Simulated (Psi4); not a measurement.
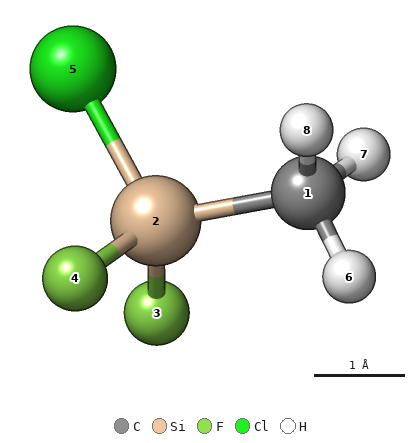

**Figure 1.** The structure as given in the input (ball-and-stick view, seen at a tilt; atoms are numbered from 1 in the order of the input). Bond lengths as drawn: Cl–Si 2.03 Å, C–H 1.09 Å, C–Si 1.83 Å and F–Si 1.58 Å.

**CH3ClF2Si: single-point calculation**

System: CH3ClF2Si, SMILES C[Si](F)(F)Cl.
Method: TPSSh/cc-pVTZ, RKS (Psi4 1.11).

The geometry comes from this level: PBE0-D4/def2-TZVP.

The input (job.inp)
```
memory 1600 mb

molecule {
  0 1
  C     -0.808500    -0.299000     0.512200
  Si     0.690600     0.151400    -0.439200
  F      1.987000    -0.472300     0.219100
  F      0.616200    -0.415600    -1.914200
  Cl     0.963100     2.158500    -0.560900
  H     -0.917100    -1.385400     0.549800
  H     -0.740200     0.080400     1.533400
  H     -1.698800     0.124800     0.044100
  symmetry c1
}

set basis cc-pVTZ
set scf_type df
set basis_guess true

energy("tpssh")
```

Launch command:
```bash
psi4 -i job.inp -o job.out -n 1
```

Log
```
Psi4 1.11 release

  //>>>>>>>>>>>>>>>>>>>>>>>>>>>>>>>>>>>//
  //      Guess SCF, pcseg-0 Basis     //
  //<<<<<<<<<<<<<<<<<<<<<<<<<<<<<<<<<<<//

   => Loading Basis Set <=

    Name: PCSEG-0
    Role: ORBITAL
    Keyword: BASIS

         ---------------------------------------------------------
                           SCF Castup computation
         ---------------------------------------------------------
                                   SCF
                              RKS Reference
                        1 Threads,   1525 MiB Core
         ---------------------------------------------------------

  ==> Geometry <==

    Molecular point group: c1
    Full point group: C1

    Geometry (in Angstrom), charge = 0, multiplicity = 1:

       Center              X                  Y                   Z               Mass
    ------------   -----------------  -----------------  -----------------  -----------------
         C           -1.579170733429    -0.799748732865     0.993507567973    12.000000000000
         SI          -0.080070733429    -0.349348732865     0.042107567973    27.976926534650
         F            1.216329266571    -0.973048732865     0.700407567973    18.998403162730
         F           -0.154470733429    -0.916348732865    -1.432892432027    18.998403162730
         CL           0.192429266571     1.657751267135    -0.079592432027    34.968852682000
         H           -1.687770733429    -1.886148732865     1.031107567973     1.007825032230
         H           -1.510870733429    -0.420348732865     2.014707567973     1.007825032230
         H           -2.469470733429    -0.375948732865     0.525407567973     1.007825032230

  Running in c1 symmetry.

  Rotational constants: A =      0.12511  B =      0.08022  C =      0.07680 [cm^-1]
  Rotational constants: A =   3750.73729  B =   2404.86574  C =   2302.36457 [MHz]
  Nuclear repulsion =  314.840916704480094

  Charge       = 0
  Multiplicity = 1
  Electrons    = 58
  Nalpha       = 29
  Nbeta        = 29

  ==> Algorithm <==

  SCF Algorithm Type is DF.
  DIIS enabled.
  MOM disabled.
  Fractional occupation disabled.
  Guess Type is SAD.
  Energy threshold   = 1.00e-06
  Density threshold  = 1.00e-06
  Integral threshold = 1.00e-12

  ==> Primary Basis <==

  Basis Set: PCSEG-0
    Blend: PCSEG-0
    Number of shells: 35
    Number of basis functions: 59
    Number of Cartesian functions: 59
    Spherical Harmonics?: true
    Max angular momentum: 1

  ==> DFT Potential <==

   => LibXC <=

    Version 7.1.2

   => Composite Functional: TPSSH <=

    TPSSh Hyb-GGA Exchange-Correlation Functional

    Deriv               =              1
    GGA                 =           TRUE
    Meta                =           TRUE

    Exchange Hybrid     =           TRUE
    MP2 Hybrid          =          FALSE

   => Exchange Functionals <=

    0.9000   Tao, Perdew, Staroverov & Scuseria

   => Exact (HF) Exchange <=

    0.1000               HF

   => Correlation Functionals <=

    1.0000   Tao, Perdew, Staroverov & Scuseria

   => LibXC Density Thresholds  <==

    XC_HYB_MGGA_XC_TPSSH:  1.00E-15

   => Molecular Quadrature <=

    Radial Scheme          =       TREUTLER
    Pruning Scheme         =           NONE
    Nuclear Scheme         =       TREUTLER

    Blocking Scheme        =         OCTREE
    BS radius alpha        =              1
    Pruning alpha          =              1
    Radial Points          =             75
    Spherical Points       =            302
    Total Points           =         171477
    Total Blocks           =           1345
    Max Points             =            255
    Max Functions          =             56
    Weights Tolerance      =       1.00E-15

   => Loading Basis Set <=

    Name: (PCSEG-0 AUX)
    Role: JKFIT
    Keyword: DF_BASIS_SCF

  ==> Integral Setup <==

  DFHelper Memory: AOs need 0.016 GiB; user supplied 0.608 GiB.
  SCF_SUBTYPE=INCORE selected. In-core MEM_DF algorithm will be used.
  Using in-core AOs.

  ==> MemDFJK: Density-Fitted J/K Matrices <==

    J tasked:                   Yes
    K tasked:                   Yes
    wK tasked:                   No
    Memory [MiB]:               623
    Algorithm:                 Core
    Schwarz Cutoff:           1E-12
    Mask sparsity (%):       4.5389
    Fitting Condition:        1E-10

   => Auxiliary Basis Set <=

  Basis Set: (PCSEG-0 AUX)
    Blend: DEF2-UNIVERSAL-JKFIT
    Number of shells: 169
    Number of basis functions: 539
    Number of Cartesian functions: 645
    Spherical Harmonics?: true
    Max angular momentum: 4

  Cached 100.0% of DFT collocation blocks in 0.509 [GiB].

  Minimum eigenvalue in the overlap matrix is 1.4608816130E-02.
  Reciprocal condition number of the overlap matrix is 3.1044460889E-03.
    Using symmetric orthogonalization.

  ==> Pre-Iterations <==

  SCF Guess: Superposition of Atomic Densities via on-the-fly atomic UHF (no occupation information).

   -------------------------
    Irrep   Nso     Nmo
   -------------------------
     A         59      59
   -------------------------
    Total      59      59
   -------------------------

  ==> Iterations <==

                           Total Energy        Delta E     RMS |[F,P]|

   @DF-RKS iter SAD:  -987.60876291993213   -9.87609e+02   0.00000e+00
   @DF-RKS iter   1:  -987.63982971026417   -3.10668e-02   1.29308e-02 ADIIS/DIIS
   @DF-RKS iter   2:  -987.54824283870994    9.15869e-02   1.47974e-02 ADIIS/DIIS
   @DF-RKS iter   3:  -987.87724161154995   -3.28999e-01   1.42570e-03 ADIIS/DIIS
   @DF-RKS iter   4:  -987.87946418036427   -2.22257e-03   6.07347e-04 ADIIS/DIIS
   @DF-RKS iter   5:  -987.87997455171535   -5.10371e-04   9.95067e-05 DIIS
   @DF-RKS iter   6:  -987.87999005529889   -1.55036e-05   2.51412e-05 DIIS
   @DF-RKS iter   7:  -987.87999114220054   -1.08690e-06   3.31334e-06 DIIS
   @DF-RKS iter   8:  -987.87999116708318   -2.48826e-08   2.83601e-07 DIIS
  Energy and wave function converged.

  ==> Post-Iterations <==

   Electrons on quadrature grid:
      Ntotal   =   57.9999139874 ; deviation = -8.601e-05

    Orbital Energies [Eh]
    ---------------------

    Doubly Occupied:

       1A   -101.353768     2A    -66.104546     3A    -24.634060
       4A    -24.633861     5A    -10.155768     6A     -9.280963
       7A     -7.162827     8A     -7.153695     9A     -7.153468
      10A     -5.296879    11A     -3.729259    12A     -3.728313
      13A     -3.724904    14A     -1.208305    15A     -1.185557
      16A     -0.843735    17A     -0.737231    18A     -0.550794
      19A     -0.487455    20A     -0.475635    21A     -0.468171
      22A     -0.439071    23A     -0.433231    24A     -0.415078
      25A     -0.405874    26A     -0.404673    27A     -0.363507
      28A     -0.340652    29A     -0.336781

    Virtual:

      30A      0.015051    31A      0.049075    32A      0.057120
      33A      0.077059    34A      0.122421    35A      0.125112
      36A      0.167208    37A      0.228059    38A      0.550821
      39A      0.591107    40A      0.610694    41A      0.614080
      42A      0.668710    43A      0.693434    44A      0.731164
      45A      0.814692    46A      0.887525    47A      0.890026
      48A      0.967985    49A      1.007106    50A      1.014645
      51A      1.112943    52A      1.394252    53A      1.598115
      54A      1.720163    55A      1.840267    56A      1.867180
      57A      1.931550    58A      2.001658    59A      2.135969

    Final Occupation by Irrep:
              A
    DOCC [    29 ]
    NA   [    29 ]
    NB   [    29 ]

  @DF-RKS Final Energy:  -987.87999116708318

   => Energetics <=

    Nuclear Repulsion Energy =            314.8409167044800938
    One-Electron Energy =               -1991.8496928604990899
    Two-Electron Energy =                 758.3648551963875661
    DFT Exchange-Correlation Energy =     -69.2360702074517746
    Empirical Dispersion Energy =           0.0000000000000000
    VV10 Nonlocal Energy =                  0.0000000000000000
    Total Energy =                       -987.8799911670831762

Computation Completed

  //>>>>>>>>>>>>>>>>>>>>>>>>>>>>>>>>>>>//
  //               TPSSH               //
  //<<<<<<<<<<<<<<<<<<<<<<<<<<<<<<<<<<<//

   => Loading Basis Set <=

    Name: CC-PVTZ
    Role: ORBITAL
    Keyword: BASIS

         ---------------------------------------------------------
                                   SCF
                              RKS Reference
                        1 Threads,   1525 MiB Core
         ---------------------------------------------------------

  ==> Geometry <==

    Molecular point group: c1
    Full point group: C1

    Geometry (in Angstrom), charge = 0, multiplicity = 1:

       Center              X                  Y                   Z               Mass
    ------------   -----------------  -----------------  -----------------  -----------------
         C           -1.579170733429    -0.799748732865     0.993507567973    12.000000000000
         SI          -0.080070733429    -0.349348732865     0.042107567973    27.976926534650
         F            1.216329266571    -0.973048732865     0.700407567973    18.998403162730
         F           -0.154470733429    -0.916348732865    -1.432892432027    18.998403162730
         CL           0.192429266571     1.657751267135    -0.079592432027    34.968852682000
         H           -1.687770733429    -1.886148732865     1.031107567973     1.007825032230
         H           -1.510870733429    -0.420348732865     2.014707567973     1.007825032230
         H           -2.469470733429    -0.375948732865     0.525407567973     1.007825032230

  Running in c1 symmetry.

  Rotational constants: A =      0.12511  B =      0.08022  C =      0.07680 [cm^-1]
  Rotational constants: A =   3750.73729  B =   2404.86574  C =   2302.36457 [MHz]
  Nuclear repulsion =  314.840916704480094

  Charge       = 0
  Multiplicity = 1
  Electrons    = 58
  Nalpha       = 29
  Nbeta        = 29

  ==> Algorithm <==

  SCF Algorithm Type is DF.
  DIIS enabled.
  MOM disabled.
  Fractional occupation disabled.
  Guess Type is SAD.
  Energy threshold   = 1.00e-06
  Density threshold  = 1.00e-06
  Integral threshold = 1.00e-12

  ==> Primary Basis <==

  Basis Set: CC-PVTZ
    Blend: CC-PVTZ
    Number of shells: 72
    Number of basis functions: 200
    Number of Cartesian functions: 228
    Spherical Harmonics?: true
    Max angular momentum: 3

  ==> DFT Potential <==

   => LibXC <=

    Version 7.1.2

   => Composite Functional: TPSSH <=

    TPSSh Hyb-GGA Exchange-Correlation Functional

    Deriv               =              1
    GGA                 =           TRUE
    Meta                =           TRUE

    Exchange Hybrid     =           TRUE
    MP2 Hybrid          =          FALSE

   => Exchange Functionals <=

    0.9000   Tao, Perdew, Staroverov & Scuseria

   => Exact (HF) Exchange <=

    0.1000               HF

   => Correlation Functionals <=

    1.0000   Tao, Perdew, Staroverov & Scuseria

   => LibXC Density Thresholds  <==

    XC_HYB_MGGA_XC_TPSSH:  1.00E-15

   => Molecular Quadrature <=

    Radial Scheme          =       TREUTLER
    Pruning Scheme         =           NONE
    Nuclear Scheme         =       TREUTLER

    Blocking Scheme        =         OCTREE
    BS radius alpha        =              1
    Pruning alpha          =              1
    Radial Points          =             75
    Spherical Points       =            302
    Total Points           =         171945
    Total Blocks           =           1350
    Max Points             =            256
    Max Functions          =            200
    Weights Tolerance      =       1.00E-15

   => Loading Basis Set <=

    Name: (CC-PVTZ AUX)
    Role: JKFIT
    Keyword: DF_BASIS_SCF

  Computing basis projection from PCSEG-0 to CC-PVTZ

  ==> Integral Setup <==

  DFHelper Memory: AOs need 0.177 GiB; user supplied 0.177 GiB.
  SCF_SUBTYPE=INCORE selected. In-core MEM_DF algorithm will be used.
  Using in-core AOs.

  ==> MemDFJK: Density-Fitted J/K Matrices <==

    J tasked:                   Yes
    K tasked:                   Yes
    wK tasked:                   No
    Memory [MiB]:               180
    Algorithm:                 Core
    Schwarz Cutoff:           1E-12
    Mask sparsity (%):       2.1600
    Fitting Condition:        1E-10

   => Auxiliary Basis Set <=

  Basis Set: (CC-PVTZ AUX)
    Blend: CC-PVTZ-JKFIT
    Number of shells: 179
    Number of basis functions: 569
    Number of Cartesian functions: 683
    Spherical Harmonics?: true
    Max angular momentum: 4

  Cached 50.0% of DFT collocation blocks in 0.894 [GiB].

  Minimum eigenvalue in the overlap matrix is 1.7398126545E-03.
  Reciprocal condition number of the overlap matrix is 2.5512731915E-04.
    Using symmetric orthogonalization.

  ==> Pre-Iterations <==

  SCF Guess: Orbitals guess was supplied from a previous computation.

   -------------------------
    Irrep   Nso     Nmo
   -------------------------
     A        200     200
   -------------------------
    Total     200     200
   -------------------------

  ==> Iterations <==

                           Total Energy        Delta E     RMS |[F,P]|

   @DF-RKS iter   0:  -989.39862216144627   -9.89399e+02   7.23262e-03
   @DF-RKS iter   1:  -989.59343906892775   -1.94817e-01   1.66628e-03 ADIIS/DIIS
   @DF-RKS iter   2:  -989.56986253277478    2.35765e-02   1.88759e-03 ADIIS/DIIS
   @DF-RKS iter   3:  -989.64507825604051   -7.52157e-02   2.44769e-04 ADIIS/DIIS
   @DF-RKS iter   4:  -989.64585677944274   -7.78523e-04   7.83843e-05 DIIS
   @DF-RKS iter   5:  -989.64592394433987   -6.71649e-05   2.53680e-05 DIIS
   @DF-RKS iter   6:  -989.64593270590024   -8.76156e-06   6.27220e-06 DIIS
   @DF-RKS iter   7:  -989.64593335126210   -6.45362e-07   9.35748e-07 DIIS
  Energy and wave function converged.

  ==> Post-Iterations <==

   Electrons on quadrature grid:
      Ntotal   =   57.9999854059 ; deviation = -1.459e-05

    Orbital Energies [Eh]
    ---------------------

    Doubly Occupied:

       1A   -101.410492     2A    -66.094739     3A    -24.607982
       4A    -24.607951     5A    -10.125924     6A     -9.391866
       7A     -7.137980     8A     -7.132832     9A     -7.132767
      10A     -5.304121    11A     -3.653310    12A     -3.653279
      13A     -3.649463    14A     -1.193012    15A     -1.174303
      16A     -0.821782    17A     -0.713763    18A     -0.546379
      19A     -0.485828    20A     -0.464561    21A     -0.454437
      22A     -0.428628    23A     -0.419265    24A     -0.416848
      25A     -0.403210    26A     -0.399916    27A     -0.349763
      28A     -0.330302    29A     -0.325364

    Virtual:

      30A      0.021823    31A      0.042623    32A      0.051177
      33A      0.061915    34A      0.091974    35A      0.092146
      36A      0.132073    37A      0.164971    38A      0.202796
      39A      0.206229    40A      0.214246    41A      0.236515
      42A      0.258460    43A      0.273415    44A      0.276041
      45A      0.318660    46A      0.338172    47A      0.391499
      48A      0.393410    49A      0.404321    50A      0.410505
      51A      0.443852    52A      0.444385    53A      0.456765
      54A      0.514573    55A      0.523844    56A      0.557139
      57A      0.585717    58A      0.622952    59A      0.641943
      60A      0.664675    61A      0.720843    62A      0.729115
      63A      0.766682    64A      0.779333    65A      0.805859
      66A      0.845811    67A      0.868966    68A      0.894135
      69A      0.912190    70A      0.930819    71A      0.954120
      72A      0.967572    73A      0.987711    74A      1.049876
      75A      1.053616    76A      1.087724    77A      1.105373
      78A      1.141009    79A      1.145362    80A      1.178035
      81A      1.188905    82A      1.223893    83A      1.226514
      84A      1.244627    85A      1.272525    86A      1.297519
      87A      1.332690    88A      1.333976    89A      1.440406
      90A      1.451499    91A      1.470067    92A      1.486493
      93A      1.525792    94A      1.613549    95A      1.697213
      96A      1.920176    97A      1.920721    98A      1.955325
      99A      1.959355   100A      1.963201   101A      1.989545
     102A      2.035775   103A      2.051931   104A      2.074361
     105A      2.080977   106A      2.135870   107A      2.150945
     108A      2.175921   109A      2.221145   110A      2.251840
     111A      2.254081   112A      2.286041   113A      2.302764
     114A      2.328152   115A      2.406627   116A      2.486034
     117A      2.498264   118A      2.521394   119A      2.564254
     120A      2.581673   121A      2.586550   122A      2.621438
     123A      2.679236   124A      2.693072   125A      2.814353
     126A      2.837413   127A      2.841872   128A      2.856431
     129A      2.862814   130A      2.998474   131A      2.998820
     132A      3.027517   133A      3.073448   134A      3.075406
     135A      3.120715   136A      3.128307   137A      3.341145
     138A      3.345357   139A      3.454587   140A      3.470983
     141A      3.482856   142A      3.512363   143A      3.604868
     144A      3.620404   145A      3.825656   146A      3.827842
     147A      3.903216   148A      4.040498   149A      4.047337
     150A      4.110253   151A      4.129237   152A      4.131338
     153A      4.186087   154A      4.281976   155A      4.641646
     156A      4.664770   157A      4.692549   158A      4.719941
     159A      4.737931   160A      4.757418   161A      4.757955
     162A      4.952794   163A      5.027824   164A      5.092183
     165A      5.182562   166A      5.184180   167A      5.245003
     168A      5.284977   169A      5.375135   170A      5.375935
     171A      5.447733   172A      5.917111   173A      5.920995
     174A      6.872161   175A      6.880621   176A      6.892134
     177A      6.893716   178A      6.896150   179A      6.900118
     180A      6.919508   181A      6.936103   182A      6.940430
     183A      6.948401   184A      6.962318   185A      6.968683
     186A      6.994703   187A      7.001462   188A      8.284474
     189A      8.297767   190A      8.322168   191A      8.365090
     192A      8.591980   193A      8.602147   194A      8.657407
     195A      8.675224   196A      8.729487   197A      8.787656
     198A     11.007346   199A     11.008870   200A     12.625615

    Final Occupation by Irrep:
              A
    DOCC [    29 ]
    NA   [    29 ]
    NB   [    29 ]

  @DF-RKS Final Energy:  -989.64593335126210

   => Energetics <=

    Nuclear Repulsion Energy =            314.8409167044800938
    One-Electron Energy =               -1995.9907749605345089
    Two-Electron Energy =                 760.9252206261191986
    DFT Exchange-Correlation Energy =     -69.4212957213269561
    Empirical Dispersion Energy =           0.0000000000000000
    VV10 Nonlocal Energy =                  0.0000000000000000
    Total Energy =                       -989.6459333512621015

Computation Completed

Properties will be evaluated at   0.000000,   0.000000,   0.000000 [a0]

Properties computed using the SCF density matrix

 Multipole Moments:

 ------------------------------------------------------------------------------------
     Multipole            Electronic (a.u.)      Nuclear  (a.u.)        Total (a.u.)
 ------------------------------------------------------------------------------------

 L = 1.  Multiply by 2.5417464519 to convert [e a0] to [Debye]
 Dipole X            :          5.7822816           -6.4932927           -0.7110111
 Dipole Y            :          2.0873365           -2.2575169           -0.1701804
 Dipole Z            :         -3.6605652            4.1126846            0.4521194
 Magnitude           :                                                    0.8595988

 ------------------------------------------------------------------------------------

	total time  =         34 seconds =       0.57 minutes

    Psi4 run time: 0:00:33.68
```

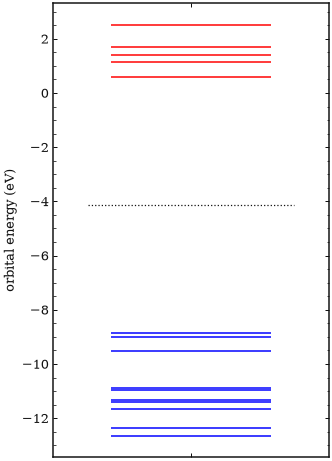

**Figure 2.** Orbital energies near the frontier; the dotted line parts filled from empty levels, and levels within 0.02 eV of each other stand side by side. Highest filled −8.85 eV, lowest empty 0.59 eV, 9.44 eV apart.

Key numbers

| quantity | value |
| --- | --- |
| outcome | converged |
| total energy | −989.645933 hartree |
| basis functions | 200 |
| HOMO | −8.85 eV |
| LUMO | 0.59 eV |
| dipole moment | 2.18 D |
| hardware | 1 thread of Intel Xeon (Sapphire Rapids), 16 GiB of memory available, shared host |
| wall time | 35 s |
| peak memory | 1.3 GiB |
